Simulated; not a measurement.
## Barriers and T(E) in SiC/GaN/Hf

Is SiC/GaN/Hf a contact for electrons or for holes? The semiconductor is SiC zinc blende(111), undoped, with its far face capped by hydrogen, and the metal is Hf hcp(0001), with GaN zinc blende(111) between them (whole bilayers). After relaxation the nearest pair at the metal is Hf–Ga at 3.11 Å, at a slant. The common net has a side of 3.097 Å, which strains the semiconductor by +0.0 %, the layer between by -3.7 % and the metal by -3.2 %, against typed lattice constants near PBE's. The first steps treat the bulk crystals alone.

Calculated with an electronic-structure code; PBE DFT, plane waves, PAW files, in the first sound run; inputs show where later runs differ.

## 1. Set-up

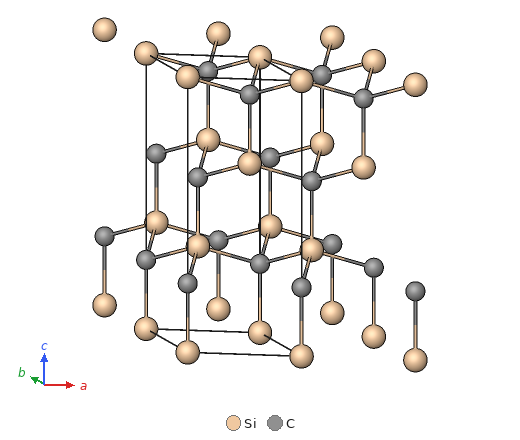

The cell as given, slightly off an axis (silicon light orange, carbon grey). 2×2×1 cells are drawn. Bonds to atoms that aren't drawn are left out. Some periodic images of atoms are drawn too.

Structure file:

```cif
data_structure
_symmetry_space_group_name_H-M 'P 1'
_symmetry_Int_Tables_number 1
_cell_length_a 3.0970
_cell_length_b 3.0970
_cell_length_c 7.5866
_cell_angle_alpha 90.000
_cell_angle_beta 90.000
_cell_angle_gamma 120.000
_cell_volume 63.02
loop_
_atom_site_label
_atom_site_type_symbol
_atom_site_fract_x
_atom_site_fract_y
_atom_site_fract_z
_atom_site_occupancy
Si1 Si 0.00000 0.00000 0.00000 1
C2 C 0.00000 0.00000 0.25000 1
Si3 Si 0.33333 0.66667 0.33333 1
C4 C 0.33333 0.66667 0.58333 1
Si5 Si 0.66667 0.33333 0.66667 1
C6 C 0.66667 0.33333 0.91667 1
```

## 2. Layer spacing of the electrode, 6 atoms, electrode SiC zinc blende(111)

The electrode is held to the junction's net and relaxed along the normal; its spacing is used for the ideal lead layers.

Contents of input.yaml:

```yaml
crystal:
  lattice:
    - [3.097, 0.0, 0.0]
    - [-1.5485, 2.6820806755, 0.0]
    - [0.0, 0.0, 7.5866014998]
  atoms:
    - { symbol: Si, position: [0.0, 0.0, 0.0] }
    - { symbol: C, position: [0.0, 0.0, 0.25] }
    - { symbol: Si, position: [0.3333333333, 0.6666666667, 0.3333333333] }
    - { symbol: C, position: [0.3333333333, 0.6666666667, 0.5833333333] }
    - { symbol: Si, position: [0.6666666667, 0.3333333333, 0.6666666667] }
    - { symbol: C, position: [0.6666666667, 0.3333333333, 0.9166666667] }
kpoints:
  mp_grid: { grid: [12, 12, 4] }
scf:
  occupations: { method: fermi_dirac, width: 0.1 }
  max_iter: 150
hamiltonian:
  xc: pbe
relax:
  f_tol: 0.01
  max_steps: 40
  cell: { fix: [a, b, angles] }
```

Launch:

```bash
> dft run input.yaml --threads 4 --pin off --max-ram 16384MiB --backend cpu --events-out ev --progress --plain --runs-dir out
```

Numbers of over 12 decimals in the logs are rounded to 6 here.

The log of the run:

```text
Engine: dft, aarch64-unknown-linux-gnu
Pseudopotentials: kind: paw
Pseudopotential: Si, paw, valence charge 4, recommended cutoff 420 eV (normal), Si.paw
Pseudopotential: C, paw, valence charge 4, recommended cutoff 420 eV (normal), C.paw
Functional definition: PBE
  parameter kappa = 0.804
  parameter beta = 0.066725
  exchange = pbe_x(kappa = kappa, mu = beta*pi^2/3)
  correlation = pbe_c(beta = beta)
Crystal: 6 atoms, lattice volume = 63.017 Å³
Basis set: ecut = 420 eV, 1225 PW (Γ), exchange–correlation on 48×48×108 points (8 copies of the dense FFT grid, shifted against one another)
Bands: 18, of which v1, the nominal top of the filled ones, is band 12 counted from 1 (11 counted from 0)
Symmetry: 18 space group operations
Space group: R3m (ITA 160), of the structure as read, at distance tolerance 4.0e-5 Å
k-points: 69 of 576 (time reversal used)
Non-local potential: Si, projectors of the file, l = 0: 2, l = 1: 2, l = 2: 2
Non-local potential: C, projectors of the file, l = 0: 2, l = 1: 2, l = 2: 1
PAW form: soft (Blöchl's): semilocal exchange-correlation on the pseudo side does not see the compensation charge
PAW one-centre angular grid: Si, 110 points (default); XC on 64 Gauss nodes
PAW one-centre angular grid: C, 110 points (default); XC on 64 Gauss nodes
Initial density: superposition of atomic densities (neutral atoms: chi_scale 0, normalization atom), corrected by the library's trained network
Initial wavefunctions: pseudopotential atomic-orbital guess
Functional: x = pbe(κ = 0.804, μ = 0.219515), c = pbe(β = 0.066725)
SCF iter   1: F=—  HF=-2661.480583 eV  |F-HF|=—  |Δ(HF+E_count)|=         —  Δρ=2.38e-3  dr2=3.80e-3  ethr=1.77e-3  ⟨swp⟩=5.7  Hψ=7146  notcnv=0
preconditioner: auto → none  [insulator: Δε(μ)=1.348 eV  Ē_g=11.854 eV  σ=0.100 eV  W_gap=1.00  n_scr=4 (ndim 8)  ℏωp=22.9 eV  f_vac=0.000  D(μ)=0.00/eV (n_scr^D=0)  ε∞_Penn≈4.7]
SCF iter   2: F=—  HF=-2661.480514 eV  |F-HF|=—  |Δ(HF+E_count)|=   6.86e-5  Δρ=5.54e-4  dr2=5.85e-5  ethr=1.58e-5  ⟨swp⟩=2.3  Hψ=2590  notcnv=0
SCF iter   3: F=—  HF=-2661.480679 eV  |F-HF|=—  |Δ(HF+E_count)|=   1.65e-4  Δρ=2.58e-4  dr2=1.20e-5  ethr=2.44e-7  ⟨swp⟩=2.8  Hψ=1980  notcnv=0
iter 4 did not close the SCF: its close was put off for the readings that it lacked (scf_convergence_deferred on its scf_iter line)
SCF iter   4: F=-2661.480725 eV  HF=-2661.480725 eV  |F-HF|=1.88e-7  |Δ(HF+E_count)|=   4.61e-5  Δρ=1.36e-5  dr2=5.17e-8  ethr=5.01e-8  ⟨swp⟩=2.0  Hψ=1946  notcnv=0
iter 5 did not close the SCF: its close was put off for the readings that it lacked (scf_convergence_deferred on its scf_iter line)
SCF iter   5: F=-2661.480725 eV  HF=-2661.480725 eV  |F-HF|=7.41e-10  |Δ(HF+E_count)|=   2.12e-7  Δρ=1.49e-6  dr2=9.24e-10  ethr=2.16e-10  ⟨swp⟩=2.0  Hψ=1968  notcnv=0
SCF iter   6: F=-2661.480725 eV  HF=-2661.480725 eV  |F-HF|=3.09e-11  |Δ(HF+E_count)|=  8.72e-10  Δρ=2.40e-7  dr2=2.16e-11  ethr=3.85e-12  ⟨swp⟩=1.4  Hψ=3467  notcnv=0
SCF 1 converged in 6 iterations: F = -2661.480725 eV  dr2 = 2.16e-11
  greatest PAW one-centre occupation: 0.643 electrons in one spin orbital (limit 2), on the C atom at site 5 (counted from 0), in its partial waves of l = 0
relax step   1: F+E_penalty+E_count = -2661.48072521 eV  Δ(F+E_penalty+E_count) = +0.000e0 eV  max|allowed force component| = 6.019e-4 eV/Å  Δτ_max = 0.0000 Å  P = -0.028 GPa  Ω = 63.017 Å³  fix = [a, b, alpha, beta, gamma]  reactions: a -0.015, b -0.015 GPa  (6 SCF iters, dr2 threshold 1.00e-7 eV, accepted)
Crystal: 6 atoms, lattice volume = 63.013 Å³
Initial density: handed on by an earlier stage of this run
Initial wavefunctions: those handed on with the density
iter 1 solved again at ethr=1.37e-9 eV; its pass at ethr=3.10e-3 eV (dr2=3.29e-7 eV) is discarded
SCF iter   1: F=—  HF=-2661.480711 eV  |F-HF|=—  |Δ(HF+E_count)|=         —  Δρ=2.20e-5  dr2=3.34e-7  ethr=1.37e-9  ⟨swp⟩=2.7  Hψ=6870  notcnv=0
preconditioner: auto → none  [insulator: Δε(μ)=1.373 eV  Ē_g=11.864 eV  σ=0.100 eV  W_gap=1.00  n_scr=4 (ndim 8)  ℏωp=22.9 eV  f_vac=0.000  D(μ)=0.00/eV (n_scr^D=0)  ε∞_Penn≈4.7]
SCF iter   2: F=—  HF=-2661.480735 eV  |F-HF|=—  |Δ(HF+E_count)|=   2.39e-5  Δρ=5.92e-6  dr2=1.72e-8  ethr=1.37e-9  ⟨swp⟩=2.0  Hψ=2070  notcnv=0
iter 3 did not close the SCF: its close was put off for the readings that it lacked (scf_convergence_deferred on its scf_iter line)
SCF iter   3: F=-2661.480735 eV  HF=-2661.480735 eV  |F-HF|=8.64e-11  |Δ(HF+E_count)|=   4.45e-9  Δρ=1.91e-6  dr2=1.30e-9  ethr=7.19e-11  ⟨swp⟩=2.1  Hψ=2054  notcnv=0
iter 4 did not close the SCF: its close was put off for the readings that it lacked (scf_convergence_deferred on its scf_iter line)
SCF iter   4: F=-2661.480735 eV  HF=-2661.480735 eV  |F-HF|=1.64e-11  |Δ(HF+E_count)|=  2.50e-11  Δρ=3.09e-7  dr2=2.37e-11  ethr=5.40e-12  ⟨swp⟩=2.0  Hψ=2072  notcnv=0
iter 5 did not close the SCF: its close was put off for the readings that it lacked (scf_convergence_deferred on its scf_iter line)
SCF iter   5: F=-2661.480735 eV  HF=-2661.480735 eV  |F-HF|=9.09e-13  |Δ(HF+E_count)|=  1.86e-11  Δρ=2.91e-8  dr2=3.26e-13  ethr=1.00e-12  ⟨swp⟩=1.0  Hψ=1242  notcnv=0
iter 6 did not close the SCF: its close was put off for the readings that it lacked (scf_convergence_deferred on its scf_iter line)
SCF iter   6: F=-2661.480735 eV  HF=-2661.480735 eV  |F-HF|=4.55e-13  |Δ(HF+E_count)|=  4.55e-13  Δρ=5.73e-9  dr2=1.10e-14  ethr=1.00e-12  ⟨swp⟩=1.0  Hψ=1242  notcnv=0
SCF iter   7: F=-2661.480735 eV  HF=-2661.480735 eV  |F-HF|=0.00e0  |Δ(HF+E_count)|=  1.36e-12  Δρ=1.24e-9  dr2=7.56e-16  ethr=1.00e-12  ⟨swp⟩=1.0  Hψ=2760  notcnv=0
SCF 2 converged in 7 iterations: F = -2661.480735 eV  dr2 = 7.56e-16
relax step   2: F+E_penalty+E_count = -2661.48073472 eV  Δ(F+E_penalty+E_count) = -9.504e-6 eV  max|allowed force component| = 1.022e-3 eV/Å  Δτ_max = 0.0000 Å  P = -0.011 GPa  Ω = 63.013 Å³  energy of the carried Pulay correction = +8.637e-6 eV  fix = [a, b, alpha, beta, gamma]  reactions: a -0.010, b -0.010 GPa  (7 SCF iters, dr2 threshold 7.10e-9 eV, accepted)
Initial wavefunctions: pseudopotential atomic-orbital guess (no wavefunctions were taken with the density)
iter 1 solved again at ethr=7.88e-8 eV; its pass at ethr=3.10e-3 eV (dr2=1.89e-5 eV) is discarded
SCF iter   1: F=—  HF=-2661.480711 eV  |F-HF|=—  |Δ(HF+E_count)|=         —  Δρ=4.10e-6  dr2=4.73e-9  ethr=7.88e-8  ⟨swp⟩=3.0  Hψ=10492  notcnv=0
eigensolver tolerance schedule: the retry pair's looser diagonalisation over-reported the residual by 3996.91 of it (diagonalisation noise at 0.11 of the residual, at the tolerance the schedule requests for it); recorded, not acted on — ethr = c·dr2/N_el stays at c = 1.0e-1
SCF iter   2: F=—  HF=-2661.480735 eV  |F-HF|=—  |Δ(HF+E_count)|=   2.40e-5  Δρ=2.24e-6  dr2=1.79e-9  ethr=1.97e-11  ⟨swp⟩=3.0  Hψ=2815  notcnv=0
SCF iter   3: F=—  HF=-2661.480735 eV  |F-HF|=—  |Δ(HF+E_count)|=  2.13e-10  Δρ=1.44e-6  dr2=6.54e-10  ethr=7.44e-12  ⟨swp⟩=1.0  Hψ=1242  notcnv=0
SCF iter   4: F=—  HF=-2661.480735 eV  |F-HF|=—  |Δ(HF+E_count)|=  4.27e-11  Δρ=9.20e-7  dr2=2.44e-10  ethr=2.73e-12  ⟨swp⟩=1.0  Hψ=1242  notcnv=0
SCF iter   5: F=—  HF=-2661.480735 eV  |F-HF|=—  |Δ(HF+E_count)|=  1.82e-12  Δρ=7.00e-7  dr2=1.37e-10  ethr=1.02e-12  ⟨swp⟩=1.0  Hψ=1242  notcnv=0
SCF iter   6: F=—  HF=-2661.480735 eV  |F-HF|=—  |Δ(HF+E_count)|=  9.09e-13  Δρ=5.39e-7  dr2=8.16e-11  ethr=1.00e-12  ⟨swp⟩=1.0  Hψ=1242  notcnv=0
iter 7 did not close the SCF: its close was put off for the readings that it lacked (scf_convergence_deferred on its scf_iter line)
SCF iter   7: F=-2661.480735 eV  HF=-2661.480735 eV  |F-HF|=1.82e-12  |Δ(HF+E_count)|=  9.09e-13  Δρ=2.86e-7  dr2=2.31e-11  ethr=1.00e-12  ⟨swp⟩=1.0  Hψ=1242  notcnv=0
iter 8 did not close the SCF: its close was put off for the readings that it lacked (scf_convergence_deferred on its scf_iter line)
SCF iter   8: F=-2661.480735 eV  HF=-2661.480735 eV  |F-HF|=4.55e-13  |Δ(HF+E_count)|=  9.09e-13  Δρ=1.04e-7  dr2=3.04e-12  ethr=1.00e-12  ⟨swp⟩=1.0  Hψ=1242  notcnv=0
iter 9 did not close the SCF: its close was put off for the readings that it lacked (scf_convergence_deferred on its scf_iter line)
SCF iter   9: F=-2661.480735 eV  HF=-2661.480735 eV  |F-HF|=4.55e-13  |Δ(HF+E_count)|=  9.09e-13  Δρ=3.64e-8  dr2=3.63e-13  ethr=1.00e-12  ⟨swp⟩=1.0  Hψ=1242  notcnv=0
iter 10 did not close the SCF: its close was put off for the readings that it lacked (scf_convergence_deferred on its scf_iter line)
SCF iter  10: F=-2661.480735 eV  HF=-2661.480735 eV  |F-HF|=1.36e-12  |Δ(HF+E_count)|=  4.55e-13  Δρ=3.81e-10  dr2=8.67e-17  ethr=1.00e-12  ⟨swp⟩=1.0  Hψ=1242  notcnv=0
SCF iter  11: F=-2661.480735 eV  HF=-2661.480735 eV  |F-HF|=9.09e-13  |Δ(HF+E_count)|=  9.09e-13  Δρ=4.02e-10  dr2=8.26e-17  ethr=1.00e-12  ⟨swp⟩=1.0  Hψ=2766  notcnv=0
SCF 3 converged in 11 iterations: F = -2661.480735 eV  dr2 = 8.26e-17
relax step   3: F+E_penalty+E_count = -2661.48073472 eV  Δ(F+E_penalty+E_count) = +2.274e-12 eV  max|allowed force component| = 1.022e-3 eV/Å  Δτ_max = 0.0000 Å  P = -0.012 GPa  Ω = 63.013 Å³  fix = [a, b, alpha, beta, gamma]  reactions: a -0.011, b -0.011 GPa  stress off target by 1.37e-2 GPa on what of the cell is left free  SCF on the basis re-selected at this cell (its energy is not comparable with the rows above)  (11 SCF iters)
basis re-selected at this cell: Δ(F+E_penalty+E_count) = +2.274e-12 eV, ΔP = -0.000 GPa vs the last step (what re-selecting the basis moved, of the pressure what is left beyond the Pulay correction that the steps carried, after the strain that the cell walked since its last selection, with what the two solves' SCF thresholds leave and, on support functions, any second-order correction that the steps lacked; it is no  [...]
SCF converged after 11 iterations
Free energy (F): -2661.480735 eV
Harris-Foulkes:  -2661.480735 eV  (|F-HF|=9.09e-13)
Internal energy: -2661.480680 eV  (E = F + TS)
E sigma→0 (E₀):  -2661.480708 eV
Entropy (-TS):   -0.000054 eV (-0.009 meV/atom)
Fermi energy:    10.071551 eV
--- Per-component energies (eV) ---
  E_band       = 82.509951
  E_kinetic    = 404.742827
  E_local      = -315.956988  (includes V_loc(G=0)·N_el)
  E_nonlocal   = 154.990211
  E_hartree    = 96.611039
  E_xc         = -315.708293
  E_vxc        = -327.066085  (∫ρ·V_xc dr)
  E_paw        = -1836.062422  (= ΣΔE_a)
  E_vpaw       = -27.422126  (= ΣTr[D̂ρ^β])
  E_aug_tail   = 0.000034  (compensation charges beyond the density's cutoff)
  E_ewald      = -850.097088
  E_smearing   = -0.000054  (= −TS)
  E_closure    = 0.000000  (closes the sum)
  Σ components = -2661.480735   (vs F -2661.480735, Δ=0.00e0)
--- Forces (eV/Å), atoms counted from 1 ---
  atom   1  Si    -0.00000000     0.00000000     0.00102225
  atom   2  C      0.00000000    -0.00000000    -0.00102214
  atom   3  Si    -0.00000000     0.00000000     0.00102225
  atom   4  C      0.00000000    -0.00000000    -0.00102214
  atom   5  Si    -0.00000000     0.00000000     0.00102225
  atom   6  C      0.00000000    -0.00000000    -0.00102214
  max |Σ_I F_I| component: 3.54e-7 eV/Å
--- Stress (GPa, compression-positive) ---
       -0.010601       0.000000      -0.000000
        0.000000      -0.010601      -0.000000
       -0.000000      -0.000000      -0.013740
  P = ⅓ Tr σ = -0.0116 GPa (-0.116 kbar)
--- Relaxed structure (2 steps of the walk, 2 accepted, 1 SCFs on fresh bases) ---
  F+E_penalty+E_count = -2661.48073472 eV   max|allowed force component| = 1.022e-3 eV/Å   (the final SCF, on the basis selected at the relaxed cell)
  cell:  # Å, volume = 63.0125 Å³
    - [3.097000, 0, 0]
    - [-1.548500, 2.682081, 0]
    - [0, 0, 7.586017]
  atoms:
    - { symbol: Si, position: [0, 0, -3.873759538431512e-6] }
    - { symbol: C, position: [0, 0, 0.250004] }
    - { symbol: Si, position: [0.333333, 0.666667, 0.333329] }
    - { symbol: C, position: [0.333333, 0.666667, 0.583337] }
    - { symbol: Si, position: [0.666667, 0.333333, 0.666663] }
    - { symbol: C, position: [0.666667, 0.333333, 0.916671] }
```

It took 5.8 s on 4 threads of Arm Neoverse V2, shared host; peak memory 0.42 GiB.

Little changed from the start: no atom moved by 0.005 Å and no cell edge by 0.1 %.

Numbers from this step:

| Item | Value |
| --- | --- |
| free energy | -2661.4807 eV |
| Fermi energy | 10.07 eV |
| pressure | -0.01165 GPa |

[end of part 1 of 6]

[Logs are printed without paths, hosts, clocks, repeated set-up lines and the standing remarks that a program may print on its own settings, such as how far it seeks lower states.]

[Hosts, paths, dates, database ids (printed as entryN), source tags and the programs' standing remarks are cut or masked in the printed files.]
